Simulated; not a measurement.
CH3FNSi: several calculations on one system

## 1. Relaxation

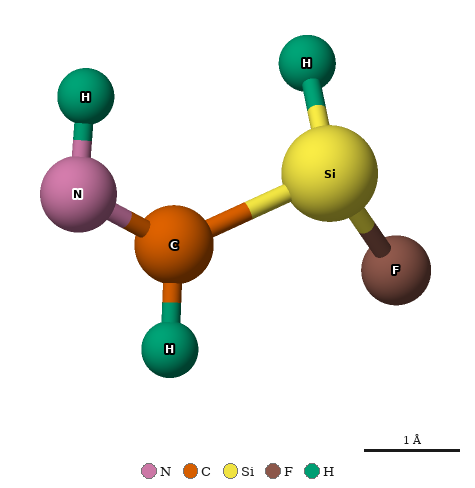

This is the input geometry for a relaxation of CH3FNSi (charge −1). Style: ball-and-stick. Shown at a tilt.

The run was meant to prepare an end point of a later path (torsion) calculation, from a guessed geometry; whether the relaxed structure still is that end point isn't judged here.

Level of theory: RKS r2SCAN-D4/def2-SVP.

Input file:
```yaml
crystal:
  periodic: [false, false, false]
  atoms:
    - { symbol: "N", position_ang: [0.82918, 0.76958, -1.32281] }
    - { symbol: C, position_ang: [-0.0623, 0.62308, -0.38674] }
    - { symbol: Si, position_ang: [0.01773, -0.46587, 1.09151] }
    - { symbol: F, position_ang: [-1.5803, -0.51525, 1.68355] }
    - { symbol: H, position_ang: [1.46037, -0.04324, -1.3463] }
    - { symbol: H, position_ang: [-0.72096, 1.50467, -0.31931] }
    - { symbol: H, position_ang: [0.05629, -1.87297, 0.6001] }
total_charge: -1
basis:
  gaussian: { orbitals: def2-SVP }
hamiltonian:
  xc: r2scan
  dispersion: d4
relax:
  f_tol: 0.015
  max_steps: 40
```

Command:
```bash
dft run input.yaml --threads 1 --pin off --max-ram 2048MiB --backend cpu --events-out ev --progress --plain --runs-dir out
```

> What does the optimiser find from here?

H7 moves most after the best rigid fit: 0.30 Å. Largest moves by element: H 0.30 Å, F 0.25 Å, Si 0.15 Å, C 0.06 Å, N 0.03 Å. Near-neighbour distances that change, for instance: C2–Si3 1.838 → 1.932 Å, Si3–H7 1.491 → 1.557 Å, C2–H6 1.103 → 1.122 Å, N1–H5 1.029 → 1.038 Å. Among the angles between lasting bonds that change: C2–Si3–H7 107.2° → 92.9°, C2–Si3–F4 104.8° → 98.7°, C2–N1–H5 110.3° → 107.1°. The energy falls by 0.222 eV in 14 accepted moves (15 points after the start). The largest force component goes from 1.8 to 0.0073 eV/Å. The line search rejected the trial step at point 11 of the run, counted from 0. The run took 60 s on 1 thread of Intel(R) Xeon(R) Platinum 8488C (Sapphire Rapids), on a shared host, peak memory 0.18 GiB.

The structure at the end:

```xyz
7

N     0.8179    0.7559   -1.3501
C    -0.0176    0.5863   -0.3755
Si    0.1024   -0.5439    1.1870
F    -1.4760   -0.3173    1.7912
H     1.5873    0.0722   -1.2161
H    -0.8908    1.2910   -0.3975
H    -0.1232   -1.8442    0.3611
```

After the run, drawn alike:

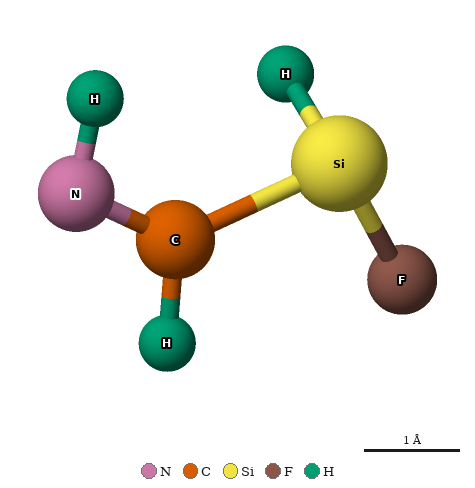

Limits of the set-up: the basis has no diffuse functions, which an anion needs.

## 2. Relaxation

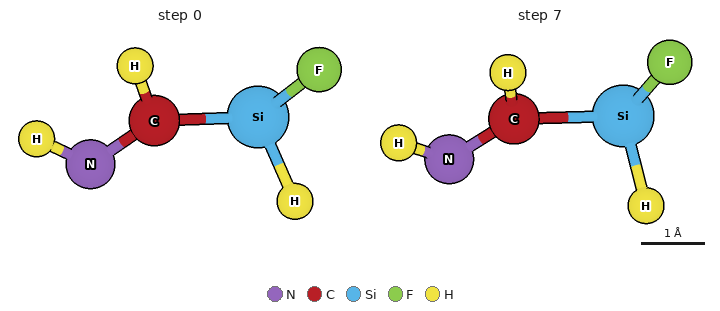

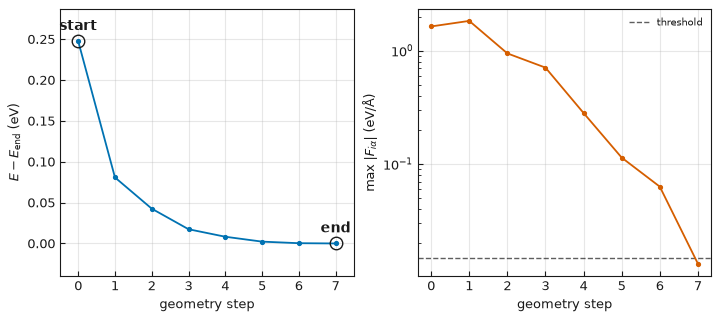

First and last geometry of a relaxation of CH₃FNSi (charge −1), with the history of the run. The picture is a ball-and-stick view, seen at a tilt.

The run was meant to prepare an end point of a later path (torsion) calculation, from a guessed geometry; whether the relaxed structure still is that end point isn't judged here.

Level of theory: RKS r2SCAN-D4/def2-SVP.

The input:
```yaml
crystal:
  periodic: [false, false, false]
  atoms:
    - { symbol: "N", position_ang: [0.82918, 0.76958, -1.32281] }
    - { symbol: C, position_ang: [-0.0623, 0.62308, -0.38674] }
    - { symbol: Si, position_ang: [-1.693, 1.4572, -0.23676] }
    - { symbol: F, position_ang: [-2.18725, 1.16275, 1.36813] }
    - { symbol: H, position_ang: [1.46037, -0.04324, -1.3463] }
    - { symbol: H, position_ang: [0.04733, -0.34873, 0.12232] }
    - { symbol: H, position_ang: [-1.42791, 2.9142, -0.06418] }
total_charge: -1
basis:
  gaussian: { orbitals: def2-SVP }
hamiltonian:
  xc: r2scan
  dispersion: d4
relax:
  f_tol: 0.015
  max_steps: 40
```

Command:
```bash
dft run input.yaml --threads 1 --pin off --max-ram 2048MiB --backend cpu --events-out ev --progress --plain --runs-dir out
```

Question: What do the curves and the structures tell?

Answer: It converged. The energy falls by 0.248 eV in 7 geometry steps. The largest force component goes from 1.6 to 0.013 eV/Å. The atom that moves furthest after the best rigid fit is H6 (0.28 Å). By element the largest moves are H 0.28 Å, F 0.19 Å, N 0.16 Å, Si 0.15 Å, C 0.11 Å. Near-neighbour distances that change, for instance: C2–Si3 1.838 → 1.928 Å, Si3–H7 1.491 → 1.553 Å, C2–H6 1.103 → 1.130 Å, Si3–F4 1.705 → 1.711 Å. Bond angles that change, for instance: C2–Si3–H7 107.2° → 94.7°, N1–C2–H6 111.3° → 119.9°, C2–Si3–F4 104.8° → 96.3°.

Limits of the set-up: the basis has no diffuse functions, which an anion needs.

## 3. Path

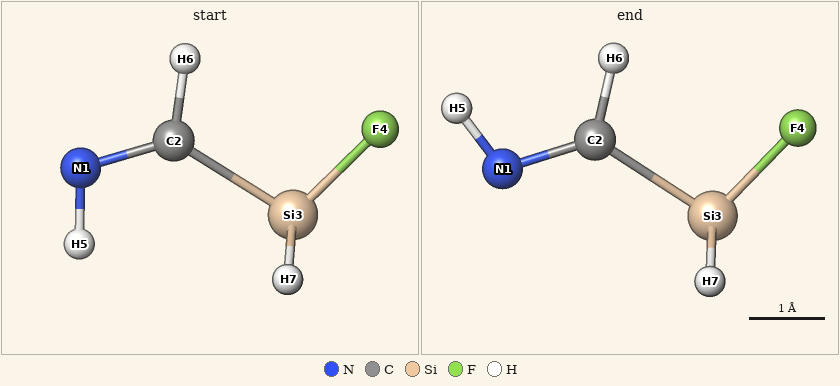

The two relaxed end points of a path for CH3FNSi (charge −1). The picture is a ball-and-stick view, seen face on.

Method: RKS r2SCAN-D4/def2-SVP.

Settings: 5 movable images; climbing image; force threshold 0.05 eV/Å; iteration limit 52.

Start:
```xyz
7

N     0.8225    0.7547   -1.3480
C    -0.0169    0.5856   -0.3766
Si    0.0982   -0.5416    1.1884
F    -1.4830   -0.3163    1.7855
H     1.5922    0.0724   -1.2095
H    -0.8909    1.2890   -0.4036
H    -0.1220   -1.8438    0.3638
```

End:
```xyz
7

N     1.2141    0.3169   -1.1057
C     0.2163    0.3499   -0.2802
Si   -0.0135   -0.6469    1.3538
F    -1.6357   -0.1802    1.6334
H     1.0820    1.0423   -1.8296
H    -0.5983    1.1216   -0.4118
H    -0.2650   -2.0035    0.6402
```

### What barrier does the band find between them, and by what path?

The highest point, image 3, lies 150.7 kJ/mol above the start and 131.6 kJ/mol above the end; the end is at +19.1 kJ/mol relative to the start. The motion is an in-plane inversion: the angle C2–N1–H5 opens from 107° to 178° on the way and closes on the other side (109° at the end). No bond forms or breaks between the ends. Among the angles between lasting bonds that change up to the highest image: C2–N1–H5 107.1° → 177.5°, N1–C2–H6 113.9° → 119.0°. The band converged in 26 iterations. The largest component of the band force went from 17 to 0.027 eV/Å. The climbing image converged on the top of the path. Its vibrational analysis gives one imaginary mode (1247i cm⁻¹), as a transition state must have.

Energies of the converged images:

| image | path (Å) | E (kJ/mol) |
| --- | --- | --- |
| 0 | 0.00 | 0.0 |
| 1 | 0.38 | 6.4 |
| 2 | 0.77 | 61.9 |
| 3 | 1.15 | 150.7 |
| 4 | 1.51 | 79.9 |
| 5 | 1.87 | 27.9 |
| 6 | 2.23 | 19.1 |

The geometry at the top of the path:

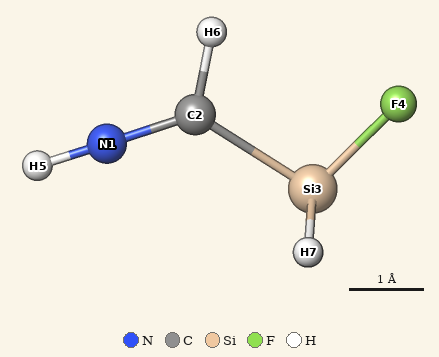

Limits of the set-up: the basis has no diffuse functions, which an anion needs.

The run took 6.3 min on 1 thread of Intel(R) Xeon(R) Platinum 8488C (Sapphire Rapids), with other jobs on the host, peak memory 0.14 GiB.
